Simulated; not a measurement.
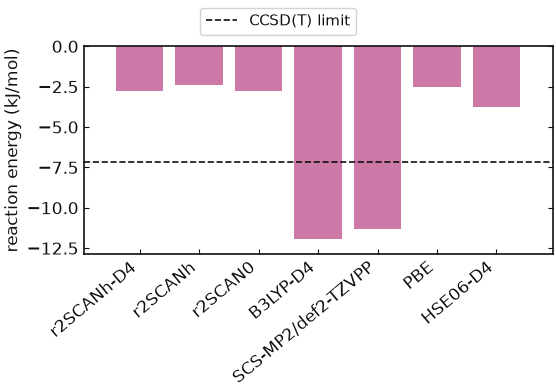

Electronic reaction energy of CH₇AlBN (CB[NH][AlH2]) + CH₆AlN (C[NH][AlH2]) → CH₇Al₂N (C[N]([AlH2])[AlH2]) + CH₆BN (CBN) (SMILES in brackets) at several levels (functionals in def2-TZVPP unless a basis is named), isolated molecules at PBE0-D4 triple-zeta geometries, minima by their frequencies, no zero-point or thermal terms. The line is frozen-core CCSD(T) at the basis limit (MP2 extrapolated from triple and quadruple zeta, plus CCSD(T) less MP2 in a smaller set). No dispersion term is added to r2SCANh, r2SCAN0 and PBE. The distance of SCS-MP2/def2-TZVPP to the limit includes basis error.

### Which level comes closest to the line (CCSD(T) limit), and which misses most?

Closest HSE06-D4 (−3.8 kJ/mol), against −7.1 kJ/mol; farthest B3LYP-D4 (−11.9 kJ/mol).

### What range do the values span, the line included?

From −11.9 kJ/mol (B3LYP-D4) to −2.4 kJ/mol (r2SCANh).

Caveats: one conformer of each flexible molecule.
